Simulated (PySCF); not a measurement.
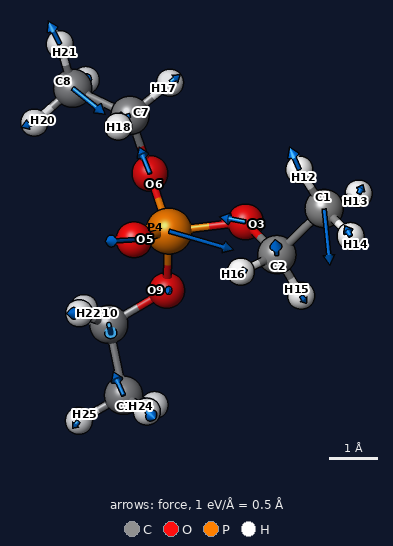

Starting geometry of C6H15O4P with the computed forces as blue arrows. A ball-and-stick model, seen at a tilt.

The start comes from GFN2-xTB. Its atoms were then displaced at random by about 0.01 Å.

Computed with PBE0-D3(BJ)/def2-SVP geometry optimisation, gas phase in PySCF 2.14.0, density-fitted response routines. 

Question: What follows when this structure is relaxed?

Answer: It isn't relaxed: the largest force vector, on the P atom, is 2.93 eV/Å. The final displacements have little in common with the starting forces (cosine between the two patterns 0.06). The atom that moves furthest after the best rigid fit is an H atom (0.41 Å). Largest moves by element: H 0.41 Å, O 0.31 Å, C 0.25 Å, P 0.21 Å. Near-neighbour distances that change, for instance: O–P 1.561 → 1.599 Å, C–H 1.067 → 1.100 Å, O–P 1.633 → 1.600 Å, O–P 1.451 → 1.480 Å. Bond angles that change, for instance: H–C–H 113.1° → 108.3°, H–C–H 111.5° → 108.4°, C–C–H 107.2° → 110.2°. Among other motions, groups turn about C–O by about 20°. The energy falls by 26.3 kJ/mol in 17 geometry steps.

Timing: the PBE0-D3(BJ)/def2-SVP geometry optimisation behind this (26 atoms in its input) took 8.6 min on one thread of Arm Neoverse V2, with a peak memory of 1.5 GiB. The host was shared with other jobs, which can slow a run.
